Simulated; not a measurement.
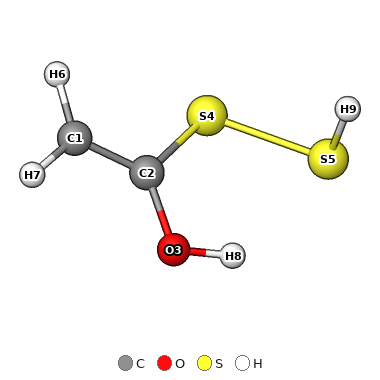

The system is C2H4OS2, SMILES C=C(O)SS; the picture shows the reference structure. The first coordinate is: dihedral C2–S4–S5–H9; the second: dihedral C1–C2–S4–S5. Nothing is relaxed (all other coordinates rigid). The grid has 18 × 18 points. Points are written as (first, second). Energies are in eV, from the relaxed molecule at the same level. Energies and slopes of some neighbouring points disagree (a jump in structure or state, or too coarse a mesh). All numbers below come from an electronic-structure code, RKS PBE0-D4/def2-SVP.

Its coordinates:

```xyz
9

C    -1.1940    0.3602    1.1707
C    -0.4628    0.2107    0.0597
O    -0.9018   -0.3864   -1.0494
S     1.1568    0.9792    0.0124
S     2.1528   -0.2512   -1.3260
H    -0.7706    0.8368    2.0542
H    -2.2328    0.0254    1.1848
H    -0.1431   -0.5540   -1.6365
H     2.4840   -1.2670   -0.4870
```

Range: dihedral C2–S4–S5–H9 from −180 to 160°; dihedral C1–C2–S4–S5 from −180 to 160°.

What landscape does the calculation give?

The lowest grid point is at (−80°, 160°), 0.009 eV from the relaxed molecule at the same level. Some other grid points that lie below all their computed neighbours, which need not make them true minima: (100°, 160°) (0.021 eV higher); (−100°, −120°) (0.20 eV higher). The highest grid point, (0°, 0°), lies 1.48 eV above the lowest.

```csv
"dihedral C1–C2–S4–S5 ↓, dihedral C2–S4–S5–H9 →",−160,−120,−80,−40,0,40,80,120,160
160,0.54,0.20,0.01,0.33,0.93,0.61,0.09,0.10,0.45
120,0.45,0.25,0.09,0.25,0.52,0.44,0.19,0.16,0.37
80,0.50,0.33,0.25,0.42,0.59,0.45,0.28,0.33,0.49
40,0.58,0.42,0.38,0.69,0.73,0.49,0.37,0.45,0.60
0,0.71,0.58,0.47,0.71,1.49,0.79,0.49,0.55,0.70
−40,0.61,0.47,0.40,0.52,0.74,0.69,0.41,0.44,0.59
−80,0.50,0.32,0.26,0.42,0.58,0.41,0.25,0.33,0.51
−120,0.45,0.25,0.24,0.44,0.54,0.31,0.16,0.30,0.51
−160,0.48,0.20,0.26,0.76,0.87,0.34,0.12,0.34,0.62
```

The table holds every second grid line.

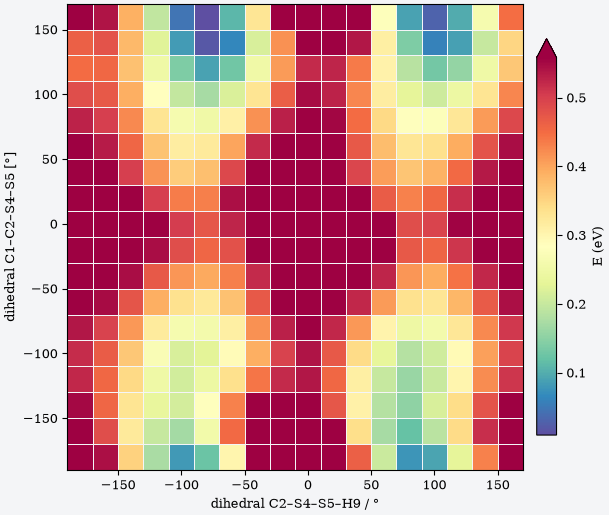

In the figure: one coloured cell a grid point, one colour for all values above the top of the scale.

Each point was launched as `dft run input.yaml --threads 1 --pin off --max-ram 2560MiB --backend cpu --events-out ev --progress --plain --runs-dir out`. Time for the 324 points that were run: 27 min on 1 thread of Arm Neoverse V1, with other jobs on the host.
